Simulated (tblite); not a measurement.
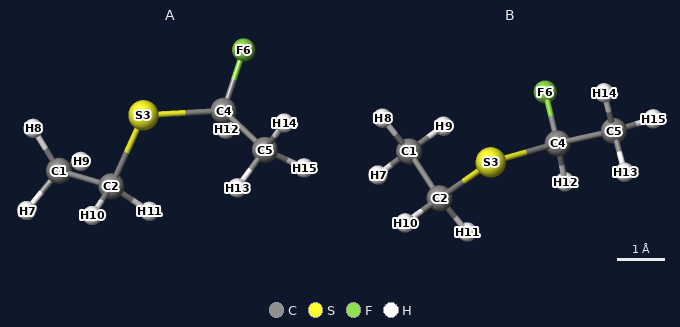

Two geometries of C₄H₉FS, drawn at one scale. One is the start of a relaxation, the other its converged end. Style: ball-and-stick. Shown at a tilt.

Level of theory: GFN2-xTB geometry optimisation, gas phase in tblite 0.8.0. 

Q: Which of the two is the end point?

A: Structure B is the relaxed one. After 148 geometry steps the energy has fallen by 10.4 kcal/mol. F6 moves most after the best rigid fit: 1.40 Å. By element the largest moves are F 1.40 Å, H 1.19 Å, S 1.14 Å, C 0.71 Å. Some distances before and after: C1–H8 1.126 → 1.087 Å, C2–H10 1.124 → 1.090 Å, C1–H7 1.112 → 1.089 Å, C5–H13 1.100 → 1.086 Å. Bond angles that change, for instance: C2–S3–C4 105.7° → 100.7°, C2–C1–H9 106.4° → 111.0°, C5–C4–H12 109.1° → 112.6°. Among other motions, groups turn about S3–C4 by about 75°, C2–S3 by about 40°, C4–C5 by about 30°. Cost: 0.78 s on 1 thread of Arm Neoverse V1, with other jobs on the host.
